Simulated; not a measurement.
# TcBr2 (1T sheet): Hubbard U and Hund's J by constrained RPA, part 2 of 3

Wanted: the parameters of a Hubbard-Kanamori model for TcBr2 (1T sheet).

Non-magnetic LDA, then constrained RPA, plane waves, PAW.

So far. Step 3 (Constrained RPA: Tc t2g, bands v3 to v1, 6×6×1 mesh …): On the Tc t2g shell, screening brings the on-site interaction from 11.7 eV down to U = 2.72 eV.

### 4. Constrained RPA: Tc d, bands v3 to c2, 6×6×1 mesh, medium accuracy

Level of this step: constrained RPA on LDA, plane waves, PAW.

Input file input.yaml:

```yaml
crystal:
  lattice:
    - [-2.40671528, 0.0, -2.40671528]
    - [0.0, 2.40671528, 2.40671528]
    - [17.46662, 17.46662, -17.46662]
  atoms:
    - { symbol: Tc, position: [0.0, 0.0, 0.3177617107] }
    - { symbol: Br, position: [0.3333333333, 0.6666666667, 0.3703525046] }
    - { symbol: Br, position: [0.6666666667, 0.3333333333, 0.2651709169] }
  periodic: [true, true, false]
kpoints:
  mp_grid: { grid: [12, 12, 1] }
hamiltonian:
  xc: lda
scf:
  occupations: { method: gaussian, width: 0.08 }
  n_extra_bands: 19
  max_iter: 150
  lower_state_search: "off"
output:
  crpa:
    kmesh: [6, 6, 1]
    target_bands: [v3, c2]
    projections: [{ species: Tc, l: d, shell: 4 }]
  local_orbitals:
    kmesh: [12, 12, 1]
    orbitals: [{ species: Tc, l: d, shell: 4 }]
    window: { bands: [v3, c2] }
    seedname: lo
```

The run is started by

```console
$ dft run input.yaml --threads 4 --pin off --max-ram 14745MiB --backend cpu --events-out ev --progress --plain --runs-dir out
```

Numbers of over 12 decimals in the logs are rounded to 6 here.

The log of the run:

```text
[...]
Crystal: 3 atoms, lattice volume = 303.515 Å³
Basis set: ecut = 500 eV, 7755 PW (Γ)
Bands: 34, of which v1, the nominal top of the filled ones, is band 15 counted from 1 (14 counted from 0)
Symmetry: 12 space group operations
[...]
k-points: 19 of 144
[...]
SCF iter   1: F=—  HF=-10669.902175 eV  |F-HF|=—  |Δ(HF+E_count)|=         —  Δρ=3.14e-2  dr2=6.99e0  ethr=3.10e-3  ⟨swp⟩=13.2  Hψ=5775  notcnv=0  defer=138
[...]
SCF iter   8: F=-10668.661244 eV  HF=-10668.661243 eV  |F-HF|=3.27e-7  |Δ(HF+E_count)|=   1.27e-5  Δρ=7.09e-6  dr2=7.73e-8  ethr=3.45e-10  ⟨swp⟩=19.8  Hψ=6938  notcnv=0
SCF 1 converged in 8 iterations: F = -10668.661244 eV  dr2 = 7.73e-8
[...]
cRPA screening: q 1/36
cRPA screening: q 2/36
cRPA screening: q 8/36 (q-point 3)
cRPA screening: q 14/36 (q-point 4)
cRPA screening: q 17/36 (q-point 8)
cRPA screening: q 23/36 (q-point 9)
cRPA screening: q 35/36 (q-point 15)
SCF converged after 8 iterations
Free energy (F): -10668.661244 eV
[...]
Internal energy: -10668.652704 eV  (E = F + TS)
E sigma→0 (E₀):  -10668.656974 eV
Entropy (-TS):   -0.008540 eV (-2.847 meV/atom)
Fermi energy:    -3.956605 eV
[...]
--- Band table (eV; the first three rows and the last of 19) ---
  k-point 0: bands = [... 11 lower, -6.8401, -5.6550, -5.4873, -5.4873, -2.8497, -2.8497, -1.3859, -0.5649, ... 15 higher]
  k-point 1: bands = [... 11 lower, -7.0798, -5.6392, -5.2722, -5.2396, -3.1407, -2.8844, -1.1014, -0.4136, ... 15 higher]
  k-point 2: bands = [... 11 lower, -7.4849, -5.7863, -4.9094, -4.8120, -3.4927, -2.9297, -0.4980, -0.0365, ... 15 higher]
  k-point 18: bands = [... 11 lower, -9.4732, -4.5162, -4.4709, -4.4709, -2.7365, -2.7365, 1.0762, 2.3149, ... 15 higher]
  the weakly bound empty levels are not read free of the cell's end (no_gap_told)
[...]
bands read: the sum over 34 bands ends inside a degenerate multiplet in 2 slots, whose members it reads at an even weight; the widest, k=14: bands 34 to 35 (counted from 1) at 1/2 each
  χ-basis size per q: N_G = 1084..1119
[...]
Site 0, 4D, 5 of 5 d orbitals (Wannier functions 1, 2, 3, 4, 5; wannier90's mr 1, 2, 3, 4, 5):
      screened: U = 3.5198 eV, U' = 2.9305 eV, J = 0.2695 eV
      screened d-shell averages: U_bar = F0 = 3.0484 eV, J_bar = 0.3874 eV
      screened, to within: U = 1.1e-2 eV, U' = 1.1e-2 eV, J = 4.9e-4 eV
      screened d-shell averages, to within: U_bar = 9.8e-3 eV, J_bar = 7.2e-4 eV
      bare: V = 11.2218 eV, V' = 10.3649 eV, J = 0.3703 eV
      bare d-shell averages: V_bar = F0 = 10.5363 eV, J_bar = 0.5417 eV
[...]
```

Wall time 3.9 min (4 threads of Arm Neoverse V1, shared host); peak memory 2 GiB; 15 min of CPU time.

Numbers from this step:

- U: 3.520 eV
- U prime (inter-orbital): 2.931 eV
- J: 0.2695 eV
- bare V: 11.22 eV
- bare J: 0.3703 eV
- stated bound on U: 0.01069 eV
- U over bare V: 0.3137
- electrons in the window: 5.000
- head of the constrained inverse dielectric matrix: 0.6602
- least eigenvalue of the projection's overlap: 0.5272
- target functions: 5
- bands in the sums: 34
- r.m.s. miss of the model bands: 0.002174 eV
- width of the target bands: 4.601 eV
- weight of the projected orbitals in the window: 0.7546

On the Tc d shell, screening brings the on-site interaction from 11.2 eV down to U = 3.52 eV.

Kanamori averages over each shell's functions. Crpa shells, by row:

```tsv
site	element	shell	orbitals	U (eV)	U' (eV)	J (eV)	bare V (eV)	bare V' (eV)	bare J (eV)	bound on U (eV)
1	Tc	4D	5	3.52	2.931	0.2695	11.22	10.36	0.3703	0.01069
```

Density-density elements U_iijj, eV. U matrix, by row:

```tsv
orbital	Tc1 dz2	Tc1 dxz	Tc1 dyz	Tc1 dx2-y2	Tc1 dxy
Tc1 dz2	3.226	2.985	2.985	2.639	2.784
Tc1 dxz	2.985	3.716	3.052	2.851	3.052
Tc1 dyz	2.985	3.052	3.716	2.851	3.052
Tc1 dx2-y2	2.639	2.851	2.851	3.226	3.053
Tc1 dxy	2.784	3.052	3.052	3.053	3.716
```

Exchange elements U_ijji, eV. J matrix, by row:

```tsv
orbital	Tc1 dz2	Tc1 dxz	Tc1 dyz	Tc1 dx2-y2	Tc1 dxy
Tc1 dz2	-	0.213	0.213	0.293	0.297
Tc1 dxz	0.213	-	0.319	0.269	0.319
Tc1 dyz	0.213	0.319	-	0.269	0.319
Tc1 dx2-y2	0.293	0.269	0.269	-	0.185
Tc1 dxy	0.297	0.319	0.319	0.185	-
```

Projected local orbitals of the target window. The electronic bands at the labelled points (eV, zero at the Fermi level; # counts the bands kept):

```tsv
point	#1	#2	#3	#4	#5
Γ	-1.70	-1.53	-1.53	1.11	1.11
M	-2.60	-0.01	0.28	1.30	2.00
K	-0.56	-0.51	-0.51	1.22	1.22
Γ	-1.70	-1.53	-1.53	1.11	1.11
```

The same for Kohn-Sham, solved directly:

```tsv
point	#1	#2	#3	#4	#5
Γ	-1.70	-1.53	-1.53	1.11	1.11
M	-2.60	-0.01	0.28	1.30	2.00
K	-0.56	-0.51	-0.51	1.22	1.22
Γ	-1.70	-1.53	-1.53	1.11	1.11
```

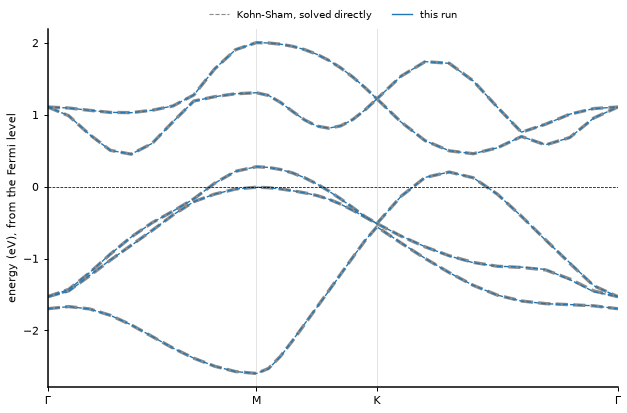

Electronic bands along the path; dashed: Kohn-Sham, solved directly.

Onsite levels, by row:

```tsv
orbital	level less Fermi level (eV)
Tc1 dz2	1.058
Tc1 dxz	-0.822
Tc1 dyz	-0.822
Tc1 dx2-y2	1.058
Tc1 dxy	-0.822
```

Largest distinct elements between sites. Hoppings, by row:

```tsv
from	to	cell	distance (Å)	t (eV)
Tc1 dxy	Tc1 dxy	1 1 0	3.404	-0.5344
Tc1 dx2-y2	Tc1 dx2-y2	-1 -1 0	3.404	-0.1947
Tc1 dx2-y2	Tc1 dx2-y2	-2 -2 0	6.807	0.1543
Tc1 dz2	Tc1 dz2	1 0 0	3.404	-0.1382
Tc1 dyz	Tc1 dyz	-1 0 0	3.404	0.1209
Tc1 dz2	Tc1 dxy	-1 -1 0	3.404	0.1138
Tc1 dz2	Tc1 dz2	2 0 0	6.807	0.1022
Tc1 dyz	Tc1 dx2-y2	0 1 0	3.404	-0.0986
Tc1 dx2-y2	Tc1 dz2	1 0 0	3.404	0.0978
Tc1 dxy	Tc1 dz2	-1 1 0	5.895	0.0927
Tc1 dz2	Tc1 dx2-y2	0 -2 0	6.807	0.0902
Tc1 dx2-y2	Tc1 dxz	-1 -2 0	5.895	0.0803
```

### 5. Constrained RPA: Tc t2g + anion p, bands v9 to v1, 6×6×1 mesh, medium accuracy

input.yaml, the sections that differ from step 4:

```yaml
output:
  crpa:
    kmesh: [6, 6, 1]
    target_bands: [v9, v1]
    projections:
      - { species: Tc, l: d, shell: 4, orbitals: [dxz, dyz, dxy] }
      - { species: Br, l: p, shell: 4 }
  local_orbitals:
    kmesh: [12, 12, 1]
    orbitals:
      - { species: Tc, l: d, shell: 4, orbitals: [dxz, dyz, dxy] }
      - { species: Br, l: p, shell: 4 }
    window: { bands: [v9, v1] }
    seedname: lo
# crystal, kpoints, hamiltonian, scf: as in step 4
```

The log of the run:

```text
[...]
Crystal: 3 atoms, lattice volume = 303.515 Å³
Basis set: ecut = 500 eV, 7755 PW (Γ)
Bands: 34, of which v1, the nominal top of the filled ones, is band 15 counted from 1 (14 counted from 0)
Symmetry: 12 space group operations
[...]
k-points: 19 of 144
[...]
SCF iter   1: F=—  HF=-10669.902175 eV  |F-HF|=—  |Δ(HF+E_count)|=         —  Δρ=3.14e-2  dr2=6.99e0  ethr=3.10e-3  ⟨swp⟩=13.2  Hψ=5775  notcnv=0  defer=138
[...]
SCF iter   8: F=-10668.661244 eV  HF=-10668.661243 eV  |F-HF|=3.27e-7  |Δ(HF+E_count)|=   1.27e-5  Δρ=7.09e-6  dr2=7.73e-8  ethr=3.45e-10  ⟨swp⟩=19.8  Hψ=6938  notcnv=0
SCF 1 converged in 8 iterations: F = -10668.661244 eV  dr2 = 7.73e-8
[...]
cRPA screening: q 1/36
cRPA screening: q 2/36
cRPA screening: q 6/36 (q-point 3)
cRPA screening: q 10/36 (q-point 4)
cRPA screening: q 12/36 (q-point 8)
cRPA screening: q 14/36 (q-point 9)
cRPA screening: q 18/36 (q-point 10)
cRPA screening: q 22/36 (q-point 11)
cRPA screening: q 26/36 (q-point 12)
cRPA screening: q 28/36 (q-point 15)
cRPA screening: q 30/36 (q-point 16)
cRPA screening: q 34/36 (q-point 17)
cRPA screening: q 36/36 (q-point 22)
SCF converged after 8 iterations
Free energy (F): -10668.661244 eV
[...]
Internal energy: -10668.652704 eV  (E = F + TS)
E sigma→0 (E₀):  -10668.656974 eV
Entropy (-TS):   -0.008540 eV (-2.847 meV/atom)
Fermi energy:    -3.956605 eV
[...]
--- Band table (eV; the first three rows and the last of 19) ---
  k-point 0: bands = [... 11 lower, -6.8401, -5.6550, -5.4873, -5.4873, -2.8497, -2.8497, -1.3859, -0.5649, ... 15 higher]
  k-point 1: bands = [... 11 lower, -7.0798, -5.6392, -5.2722, -5.2396, -3.1407, -2.8844, -1.1014, -0.4136, ... 15 higher]
  k-point 2: bands = [... 11 lower, -7.4849, -5.7863, -4.9094, -4.8120, -3.4927, -2.9297, -0.4980, -0.0365, ... 15 higher]
  k-point 18: bands = [... 11 lower, -9.4732, -4.5162, -4.4709, -4.4709, -2.7365, -2.7365, 1.0762, 2.3149, ... 15 higher]
  the weakly bound empty levels are not read free of the cell's end (no_gap_told)
[...]
χ-basis size per q: N_G = 1084..1119
[...]
Each shell's averages of U are screened by what lies outside the whole window alone: parameters of one model of all the shells.
    Site 0, 4D, 3 of 5 d orbitals (Wannier functions 1, 2, 3; wannier90's mr 2, 3, 5):
      screened: U = 3.2166 eV, U' = 2.4353 eV, J = 0.3660 eV
      screened, to within: U = 5.9e-3 eV, U' = 5.9e-3 eV, J = 7.3e-4 eV
      bare: V = 13.7405 eV, V' = 12.6314 eV, J = 0.5379 eV
    Site 1, 4P, 3 of 3 p orbitals (Wannier functions 4, 5, 6; wannier90's mr 1, 2, 3):
      screened: U = 3.8051 eV, U' = 2.8785 eV, J = 0.3636 eV
      screened, to within: U = 7.3e-3 eV, U' = 7.3e-3 eV, J = 6.0e-4 eV
      bare: V = 11.7608 eV, V' = 10.1954 eV, J = 0.5823 eV
    Site 2, 4P, 3 of 3 p orbitals (Wannier functions 7, 8, 9; wannier90's mr 1, 2, 3):
      screened: U = 3.8051 eV, U' = 2.8785 eV, J = 0.3636 eV
      screened, to within: U = 7.3e-3 eV, U' = 7.3e-3 eV, J = 6.0e-4 eV
      bare: V = 11.7608 eV, V' = 10.1954 eV, J = 0.5823 eV
[...]
```

The job ended after 7.6 min (4 threads; peak memory 2.1 GiB; 30 min of CPU time).

This step gave:

```yaml
u: 3.217 eV
u_prime_inter_orbital: 2.435 eV
j: 0.3660 eV
bare_v: 13.74 eV
bare_j: 0.5379 eV
stated_bound_on_u: 0.005856 eV
u_over_bare_v: 0.2341
electrons_in_the_window: 17.00
head_of_the_constrained_inverse_dielectric_matrix: 0.5414
least_eigenvalue_of_the_projection_s_overlap: 0.5186
target_functions: 9
bands_in_the_sums: 30
r_m_s_miss_of_the_model_bands: 9.58e-4 eV
width_of_the_target_bands: 8.223 eV
weight_of_the_projected_orbitals_in_the_window: 0.9608
```

On the Tc t2g shell, screening brings the on-site interaction from 13.7 eV down to U = 3.22 eV.

Kanamori averages over each shell's functions. Crpa shells, by row:

```tsv
site	element	shell	orbitals	U (eV)	U' (eV)	J (eV)	bare V (eV)	bare V' (eV)	bare J (eV)	bound on U (eV)
1	Tc	4D	3	3.217	2.435	0.366	13.74	12.63	0.5379	0.005856
2	Br	4P	3	3.805	2.878	0.3636	11.76	10.2	0.5823	0.007282
3	Br	4P	3	3.805	2.878	0.3636	11.76	10.2	0.5823	0.007282
```

Projected local orbitals of the target window. Electronic bands along the path, in eV, zero at the Fermi level; # counts the bands kept:

```tsv
point	#6	#7	#8	#9
Γ	-2.88	-1.70	-1.53	-1.53
M	-4.04	-2.60	-0.01	0.28
K	-5.52	-0.56	-0.51	-0.51
Γ	-2.88	-1.70	-1.53	-1.53
```

The same for Kohn-Sham, solved directly:

```tsv
point	#6	#7	#8	#9
Γ	-2.88	-1.70	-1.53	-1.53
M	-4.04	-2.60	-0.01	0.28
K	-5.52	-0.56	-0.51	-0.51
Γ	-2.88	-1.70	-1.53	-1.53
```

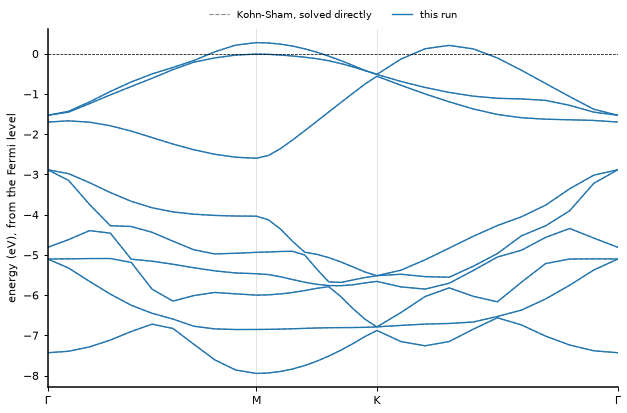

Electronic bands along the path; dashed: Kohn-Sham, solved directly.

[end of part 2 of 3]

[Paths, hosts, dates, memory and timing lines, banners, echoed tables and standing remarks are left out of the program output.]

[Logs are printed without paths, hosts, clocks, repeated set-up lines and the standing remarks that a program may print on its own settings, such as how far it seeks lower states.]

[Runs of the session that timed out or met a known fault of the program may be left out.]

[Hosts, paths, dates, database ids (printed as entryN), source tags and the programs' standing remarks are cut or masked in the printed files.]
